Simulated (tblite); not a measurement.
# Geometry relaxation of C5H11NP2Si (part 1 of 4)

System: C5H11NP2Si.
Method: GFN2-xTB geometry optimisation, gas phase (tblite 0.8.0).

It belongs to a series of runs on one base structure; here: H on C replaced by CH2CN.

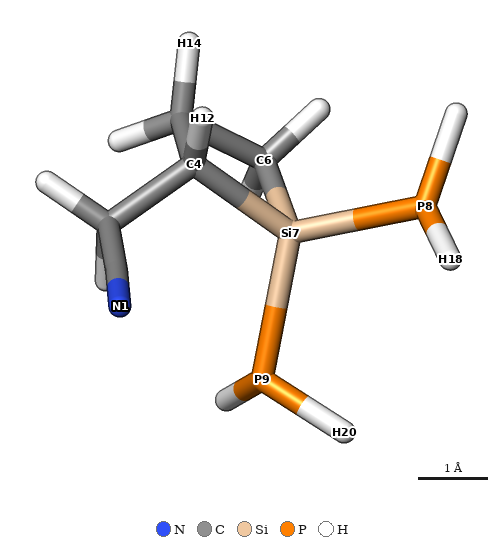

Figure 1. The structure as given in the input (stick view, seen at a tilt; atoms are numbered from 1 in the order of the input). Bond lengths as drawn: C–C 1.49 to 1.55 Å, C–H 1.07 to 1.12 Å, C–N 1.15 Å, C–Si 1.84 to 1.85 Å, H–P 1.43 to 1.45 Å and P–Si 2.15 to 2.20 Å.

Input
```
{"job": {"kind": "relax", "xc": "GFN2-xTB", "basis": "xTB"}, "charge": 0, "multiplicity": 1}
N      1.989300    -1.965900    -2.440500
C      1.804900    -1.580000    -1.369300
C      1.625800    -1.102200     0.030000
C      1.027100     0.323400     0.010700
C      0.856900     0.744900     1.474700
C     -0.657400     0.920000     1.477200
Si    -0.791700     0.277500    -0.257300
P     -1.686500     1.709800    -1.593600
P     -1.642700    -1.736800    -0.480100
H      0.898000    -1.805900     0.494500
H      2.588700    -1.095400     0.537700
H      1.640700     0.967600    -0.586900
H      1.110000    -0.029800     2.227200
H      1.365400     1.735000     1.631600
H     -0.973300     1.983000     1.545000
H     -1.173400     0.278000     2.214300
H     -1.381900     3.085700    -1.368700
H     -1.815900     1.293500    -2.966700
H     -2.008500    -2.294600     0.801000
H     -2.780700    -1.697000    -1.383900
```

The first line tells a small driver script what to run in tblite; the rest is the geometry in Å.

Run on 1 CPU thread, shared host.

Launch command:
```bash
OMP_NUM_THREADS=1 python <driver script> task.json out
```

Output
```
step      E/eV     max force
  0    -703.50487    2.887
  1    -703.98175    2.112
  2    -704.22788    7.880
  3    -704.72749    3.440
  4    -705.10859    2.835
  5    -705.36650    1.118
  6    -705.43977    0.538
  7    -705.45729    0.457
  8    -705.49072    0.303
  9    -705.50087    0.286
 10    -705.51885    0.273
 11    -705.52562    0.240
 12    -705.53258    0.195
 13    -705.53913    0.224
 14    -705.54749    0.299
 15    -705.55470    0.300
 16    -705.55951    0.182
 17    -705.56137    0.075
 18    -705.56227    0.065
 19    -705.56326    0.107
 20    -705.56441    0.137
 21    -705.56584    0.125
 22    -705.56769    0.146
 23    -705.57007    0.161
 24    -705.57290    0.173
 25    -705.57573    0.208
 26    -705.57810    0.174
 27    -705.58022    0.111
 28    -705.58268    0.123
 29    -705.58553    0.136
 30    -705.58834    0.154
 31    -705.59064    0.121
 32    -705.59242    0.104
 33    -705.59394    0.093
 34    -705.59542    0.086
 35    -705.59684    0.091
 36    -705.59805    0.084
 37    -705.59904    0.071
 38    -705.59990    0.065
 39    -705.60073    0.066
 40    -705.60153    0.063
 41    -705.60220    0.059
 42    -705.60273    0.060
 43    -705.60321    0.049
 44    -705.60370    0.059
 45    -705.60412    0.044
 46    -705.60439    0.029
 47    -705.60457    0.032
 48    -705.60477    0.034
 49    -705.60508    0.047
 50    -705.60553    0.055
 51    -705.60606    0.055
 52    -705.60659    0.059
 53    -705.60710    0.058
 54    -705.60758    0.055
 55    -705.60801    0.059
 56    -705.60836    0.045
 57    -705.60866    0.052
 58    -705.60899    0.052
 59    -705.60943    0.061
 60    -705.60993    0.073
 61    -705.61035    0.053
 62    -705.61063    0.041
 63    -705.61082    0.032
 64    -705.61100    0.047
 65    -705.61118    0.049
 66    -705.61134    0.032
 67    -705.61147    0.027
 68    -705.61157    0.024
 69    -705.61169    0.033
 70    -705.61183    0.033
 71    -705.61199    0.029
 72    -705.61218    0.031
 73    -705.61241    0.040
 74    -705.61272    0.059
 75    -705.61315    0.065
 76    -705.61365    0.053
 77    -705.61416    0.050
 78    -705.61464    0.050
 79    -705.61511    0.063
 80    -705.61551    0.073
 81    -705.61602    0.053
 82    -705.61654    0.046
 83    -705.61707    0.051
 84    -705.61754    0.057
 85    -705.61813    0.055
 86    -705.61853    0.053
 87    -705.61888    0.053
 88    -705.61927    0.078
 89    -705.61967    0.108
 90    -705.62032    0.063
 91    -705.62105    0.073
 92    -705.62218    0.112
 93    -705.62270    0.058
 94    -705.62335    0.058
 95    -705.62325    0.249
 96    -705.62519    0.057
 97    -705.62590    0.052
 98    -705.62567    0.264
 99    -705.62796    0.054
100    -705.62864    0.051
101    -705.63018    0.102
102    -705.63085    0.052
103    -705.63141    0.043
104    -705.63185    0.047
105    -705.63228    0.052
106    -705.63278    0.068
107    -705.63354    0.094
108    -705.63437    0.110
109    -705.63485    0.157
110    -705.63529    0.052
111    -705.63561    0.083
112    -705.63597    0.047
113    -705.63630    0.047
114    -705.63653    0.045
115    -705.63686    0.045
116    -705.63728    0.052
117    -705.63781    0.058
118    -705.63839    0.059
119    -705.63873    0.117
120    -705.63955    0.048
121    -705.64035    0.051
122    -705.64156    0.074
123    -705.64240    0.090
124    -705.64323    0.077
125    -705.64353    0.141
126    -705.64440    0.081
127    -705.64479    0.051
128    -705.64561    0.058
129    -705.64600    0.062
130    -705.64655    0.044
131    -705.64678    0.042
132    -705.64703    0.036
133    -705.64728    0.065
134    -705.64749    0.039
135    -705.64754    0.068
136    -705.64775    0.022
137    -705.64786    0.024
138    -705.64807    0.026
139    -705.64829    0.036
140    -705.64859    0.037
141    -705.64887    0.033
142    -705.64913    0.030
143    -705.64937    0.034
144    -705.64961    0.033
145    -705.64984    0.033
146    -705.65005    0.056
147    -705.65024    0.059
148    -705.65060    0.047
149    -705.65120    0.056
150    -705.65149    0.041
151    -705.65179    0.032
152    -705.65205    0.031
153    -705.65247    0.034
154    -705.65299    0.036
155    -705.65348    0.056
156    -705.65383    0.062
157    -705.65415    0.080
158    -705.65450    0.044
159    -705.65495    0.050
160    -705.65515    0.045
161    -705.65530    0.028
162    -705.65537    0.017
163    -705.65543    0.011
164    -705.65546    0.010
```

Trajectory as extended XYZ (Å, eV, eV/Å), 41 of the 165 frames kept, from step=0 to step=164
```
20
Properties=species:S:1:pos:R:3:forces:R:3 step=0 energy=-703.50487
N     1.9893   -1.9659   -2.4405   -0.3070   0.5690   1.2480
C     1.8049   -1.5800   -1.3693    0.3240  -0.1840   0.2320
C     1.6258   -1.1022    0.0300   -0.2640  -0.3670  -1.8920
C     1.0271    0.3234    0.0107    1.9120  -1.9680   0.8970
C     0.8569    0.7449    1.4747    0.0600   1.2160   0.2560
C    -0.6574    0.9200    1.4772   -0.9280   0.7630   1.2330
Si   -0.7917    0.2775   -0.2573   -1.5740  -0.1240  -1.0340
P    -1.6865    1.7098   -1.5936   -2.0720   0.9230  -0.8640
P    -1.6427   -1.7368   -0.4801    0.1860  -1.7000  -0.8550
H     0.8980   -1.8059    0.4945    0.5720   0.3410  -0.0610
H     2.5887   -1.0954    0.5377    0.0220  -0.2170   0.0060
H     1.6407    0.9676   -0.5869    0.3830   0.3670  -0.2020
H     1.1100   -0.0298    2.2272    0.3950   0.6850  -0.5900
H     1.3654    1.7350    1.6316   -0.2300  -1.0960   0.3590
H    -0.9733    1.9830    1.5450    0.0560  -0.7720   0.4160
H    -1.1734    0.2780    2.2143    0.1930   0.7600  -0.0570
H    -1.3819    3.0857   -1.3687    0.3670  -1.1770  -0.7540
H    -1.8159    1.2935   -2.9667    0.7700   0.7890   1.1680
H    -2.0085   -2.2946    0.8010   -0.4590   0.9460  -0.9650
H    -2.7807   -1.6970   -1.3839    0.5930   0.2470   1.4590
20
Properties=species:S:1:pos:R:3:forces:R:3 step=4 energy=-705.10859
N     1.9755   -1.9425   -2.4105    0.3630  -0.8370  -2.6840
C     1.8329   -1.5969   -1.3512   -0.2540   0.6960   2.1930
C     1.6506   -1.1390   -0.0139    0.0480   0.3850   0.2360
C     1.0886    0.2571    0.0432   -1.2300   0.8260  -0.6590
C     0.8283    0.7740    1.4705    0.2170  -0.2280  -0.3010
C    -0.6876    0.9415    1.4980   -0.0610  -0.1910  -0.5940
Si   -0.8730    0.2777   -0.3153    0.5090  -0.1080   0.0930
P    -1.9513    1.7724   -1.6098   -1.4840  -0.3030   0.8350
P    -1.5703   -1.9037   -0.5695    0.8500   0.0400  -0.1420
H     0.9499   -1.7890    0.4868   -0.2200  -0.5400   0.2520
H     2.5840   -1.1355    0.5207    0.6790  -0.2850   0.2030
H     1.6612    0.9662   -0.5756   -0.0070  -0.3030   0.2620
H     1.1537    0.0378    2.1862    0.1080  -0.2920   0.3770
H     1.3707    1.6846    1.6761    0.0500   0.3390   0.0190
H    -0.9927    1.9686    1.6020   -0.1550   0.2700   0.1770
H    -1.1742    0.3370    2.2459   -0.1170  -0.0050   0.3100
H    -1.3183    2.9803   -1.4621    0.6110  -0.1930  -0.3970
H    -1.7143    1.3764   -2.8908    0.6750   0.1990  -0.2220
H    -2.0713   -2.1882    0.6993   -0.2610   0.3840  -0.2300
H    -2.7477   -1.6683   -1.2328   -0.3190   0.1470   0.2720
20
Properties=species:S:1:pos:R:3:forces:R:3 step=8 energy=-705.49072
N     1.9771   -1.9422   -2.4341    0.0430  -0.0240  -0.1420
C     1.8429   -1.5995   -1.3526   -0.0510   0.0570   0.1020
C     1.6550   -1.1313   -0.0065    0.0060  -0.0490   0.1190
C     1.0393    0.2708    0.0141    0.2500   0.0000   0.1720
C     0.8264    0.7719    1.4618   -0.0640  -0.0680  -0.1090
C    -0.7030    0.9392    1.4862    0.0540  -0.0680  -0.0340
Si   -0.8830    0.2728   -0.3315   -0.1380   0.1640   0.0860
P    -2.1026    1.7775   -1.5850   -0.0150  -0.1990   0.2090
P    -1.5108   -1.9232   -0.6033    0.0790   0.1960  -0.0280
H     0.9652   -1.8221    0.5016    0.1320  -0.0160  -0.0400
H     2.6210   -1.1620    0.5231   -0.1720   0.0900  -0.1450
H     1.6702    0.9522   -0.5645   -0.1180  -0.0720  -0.0090
H     1.1663    0.0329    2.1922   -0.0900   0.0290  -0.0890
H     1.3644    1.6971    1.6769   -0.1140  -0.0140  -0.1260
H    -1.0081    1.9721    1.6248   -0.0280   0.0510  -0.0450
H    -1.1789    0.3590    2.2701   -0.0430  -0.0550   0.0420
H    -1.2696    2.8835   -1.5176    0.1280  -0.1570   0.0780
H    -1.6411    1.4241   -2.8358    0.1170  -0.1060  -0.0100
H    -2.0956   -2.1133    0.6394    0.0820   0.1520   0.0700
H    -2.7402   -1.6489   -1.1624   -0.0580   0.0900  -0.1040
20
Properties=species:S:1:pos:R:3:forces:R:3 step=12 energy=-705.53258
N     1.9839   -1.9376   -2.4374   -0.0040   0.0450   0.0050
C     1.8342   -1.5928   -1.3573    0.0110  -0.0510  -0.0570
C     1.6493   -1.1351   -0.0069   -0.0070   0.0070  -0.0740
C     1.0400    0.2650    0.0210   -0.1590  -0.0270  -0.0970
C     0.8177    0.7669    1.4558   -0.0470   0.0450   0.0290
C    -0.7073    0.9350    1.4912   -0.0720   0.0440   0.0520
Si   -0.8895    0.2948   -0.3152    0.0710  -0.1140  -0.0370
P    -2.1077    1.7447   -1.5615    0.0240   0.0770  -0.1270
P    -1.5038   -1.8705   -0.6083   -0.0670  -0.1410  -0.0450
H     0.9860   -1.8422    0.5042   -0.0190  -0.0220   0.0090
H     2.6151   -1.1473    0.5051    0.0870   0.0340  -0.0080
H     1.6572    0.9424   -0.5705    0.0040  -0.0100   0.0020
H     1.1484    0.0273    2.1837    0.0480   0.0590   0.0380
H     1.3375    1.7036    1.6461    0.0300  -0.0060   0.0440
H    -1.0120    1.9712    1.6152   -0.0170   0.0080   0.0600
H    -1.1846    0.3531    2.2748   -0.0250   0.0120   0.0160
H    -1.2423    2.8210   -1.5011    0.0560  -0.0030   0.1570
H    -1.6136    1.4051   -2.8072   -0.0030  -0.1910   0.0370
H    -2.0728   -2.0667    0.6413    0.0540   0.1260   0.0090
H    -2.7407   -1.6271   -1.1760    0.0320   0.1090  -0.0150
20
Properties=species:S:1:pos:R:3:forces:R:3 step=16 energy=-705.55951
N     1.9889   -1.9253   -2.4507   -0.0110  -0.0060  -0.0390
C     1.8303   -1.5980   -1.3670    0.0090   0.0490  -0.0160
C     1.6465   -1.1390   -0.0167    0.0190   0.0090   0.0380
C     1.0195    0.2560    0.0152    0.0580   0.0280   0.0490
C     0.8001    0.7701    1.4520    0.0640  -0.0190  -0.0010
C    -0.7256    0.9377    1.4999    0.0340  -0.0440  -0.0860
Si   -0.8936    0.2857   -0.3123   -0.1660  -0.0720  -0.0170
P    -2.1050    1.7347   -1.5659    0.0960  -0.0010   0.0080
P    -1.5106   -1.8741   -0.6258   -0.0080  -0.0040   0.0190
H     1.0017   -1.8574    0.5046    0.0130   0.0190  -0.0010
H     2.6225   -1.1252    0.4821   -0.0080  -0.0080  -0.0260
H     1.6426    0.9303   -0.5738   -0.0340   0.0280  -0.0180
H     1.1473    0.0443    2.1842    0.0100  -0.0320   0.0570
H     1.3252    1.7045    1.6351    0.0070   0.0570  -0.0020
H    -1.0229    1.9761    1.6266   -0.0500  -0.0320   0.0390
H    -1.1977    0.3520    2.2850   -0.0050   0.0420  -0.0120
H    -1.2030    2.7789   -1.4460    0.0020  -0.0260  -0.0340
H    -1.5898    1.3348   -2.7859    0.0340  -0.0220   0.0310
H    -2.0438   -1.9971    0.6476   -0.0520  -0.0020  -0.0410
H    -2.7377   -1.5783   -1.1910   -0.0110   0.0340   0.0520
20
Properties=species:S:1:pos:R:3:forces:R:3 step=20 energy=-705.56441
N     1.9866   -1.9225   -2.4551   -0.0160   0.0250   0.0120
C     1.8311   -1.5909   -1.3718   -0.0080   0.0100  -0.0080
C     1.6487   -1.1368   -0.0181    0.0100   0.0170  -0.0350
C     1.0189    0.2567    0.0178   -0.0360  -0.0120  -0.0270
C     0.8040    0.7701    1.4537   -0.0340   0.0200   0.0130
C    -0.7240    0.9340    1.4945   -0.0120   0.0160   0.0740
Si   -0.9057    0.2756   -0.3102    0.1340   0.0010   0.0260
P    -2.0958    1.7317   -1.5654   -0.0030  -0.0060  -0.0200
P    -1.5146   -1.8789   -0.6273   -0.0430  -0.0160   0.0050
H     1.0064   -1.8563    0.5045    0.0130   0.0100  -0.0140
H     2.6256   -1.1241    0.4760    0.0270   0.0000   0.0000
H     1.6339    0.9338   -0.5771   -0.0330   0.0170  -0.0030
H     1.1486    0.0449    2.1914    0.0020   0.0350  -0.0150
H     1.3235    1.7105    1.6336   -0.0090  -0.0200   0.0030
H    -1.0314    1.9686    1.6318   -0.0010   0.0010  -0.0340
H    -1.1991    0.3574    2.2833    0.0050  -0.0520   0.0180
H    -1.1922    2.7710   -1.4449    0.0450  -0.0020  -0.0280
H    -1.5781    1.3209   -2.7794    0.0390  -0.0140   0.0100
H    -2.0511   -1.9890    0.6434   -0.0520  -0.0390   0.0130
H    -2.7404   -1.5660   -1.1839   -0.0280   0.0090   0.0100
20
Properties=species:S:1:pos:R:3:forces:R:3 step=25 energy=-705.57573
N     1.9698   -1.8979   -2.4736   -0.0180   0.0380  -0.0410
C     1.8275   -1.5616   -1.3902    0.0150  -0.0420   0.0040
C     1.6642   -1.1204   -0.0313    0.0200  -0.0100   0.0430
C     1.0137    0.2593    0.0242    0.0380   0.0380   0.0270
C     0.8004    0.7778    1.4612   -0.0080   0.0020  -0.0180
C    -0.7289    0.9221    1.5098   -0.0540  -0.0420  -0.0530
Si   -0.8935    0.2471   -0.2897   -0.2060   0.0200  -0.0230
P    -2.0484    1.7117   -1.5674    0.0180   0.0140  -0.0210
P    -1.5571   -1.8915   -0.6216   -0.0320   0.0430   0.0380
H     1.0319   -1.8469    0.4930    0.0130  -0.0280  -0.0080
H     2.6474   -1.1139    0.4506    0.0260   0.0450  -0.0080
H     1.5847    0.9563   -0.5895    0.0820   0.0060   0.0360
H     1.1533    0.0652    2.2054    0.0390  -0.0100  -0.0270
H     1.3118    1.7234    1.6284   -0.0020   0.0260   0.0250
H    -1.0601    1.9509    1.6277    0.0270   0.0150   0.0240
H    -1.2003    0.3376    2.2944    0.0390  -0.0150   0.0610
H    -1.1296    2.7419   -1.4564    0.0220  -0.0470  -0.0270
H    -1.5145    1.2602   -2.7585    0.0250   0.0090  -0.0300
H    -2.1056   -1.9923    0.6442   -0.0170  -0.0510   0.0420
H    -2.7718   -1.5185   -1.1637   -0.0260  -0.0100  -0.0420
20
Properties=species:S:1:pos:R:3:forces:R:3 step=29 energy=-705.58553
N     1.9495   -1.8656   -2.4939   -0.0170   0.0290   0.0440
C     1.8284   -1.5466   -1.4023    0.0050   0.0590   0.0000
C     1.6808   -1.1081   -0.0373   -0.0410   0.0200  -0.0480
C     1.0091    0.2669    0.0281   -0.0830  -0.0480  -0.0620
C     0.7931    0.7857    1.4640    0.0250  -0.0220  -0.0090
C    -0.7417    0.9060    1.5198    0.1050   0.0320   0.0750
Si   -0.9153    0.2311   -0.2751    0.1250   0.0190   0.0500
P    -2.0135    1.7028   -1.5829   -0.0420   0.0220  -0.0870
P    -1.6034   -1.8935   -0.6064   -0.0270  -0.0260  -0.0030
H     1.0575   -1.8458    0.4824    0.0440  -0.0020   0.0380
H     2.6723   -1.0939    0.4303   -0.0440   0.0480  -0.0090
H     1.5683    0.9755   -0.5870    0.0230  -0.0520   0.0460
H     1.1669    0.0804    2.2058   -0.0140  -0.0220  -0.0220
H     1.2984    1.7372    1.6318   -0.0770  -0.0130  -0.0150
H    -1.0747    1.9373    1.6299   -0.0100  -0.0750   0.0670
H    -1.1889    0.3173    2.3188    0.0180   0.0740  -0.0290
H    -1.0711    2.7076   -1.4780    0.0520   0.0110   0.0170
H    -1.4566    1.2192   -2.7502   -0.0060  -0.0120  -0.0540
H    -2.1588   -2.0146    0.6562   -0.0180   0.0010   0.0090
H    -2.8055   -1.4882   -1.1571   -0.0180  -0.0430  -0.0090
```

Time and hardware: the GFN2-xTB geometry optimisation behind this (20 atoms in its input) took 3.5 s (wall time) on one thread of Arm Neoverse N1, with a peak memory of 0.18 GiB. The machine was shared with other jobs.
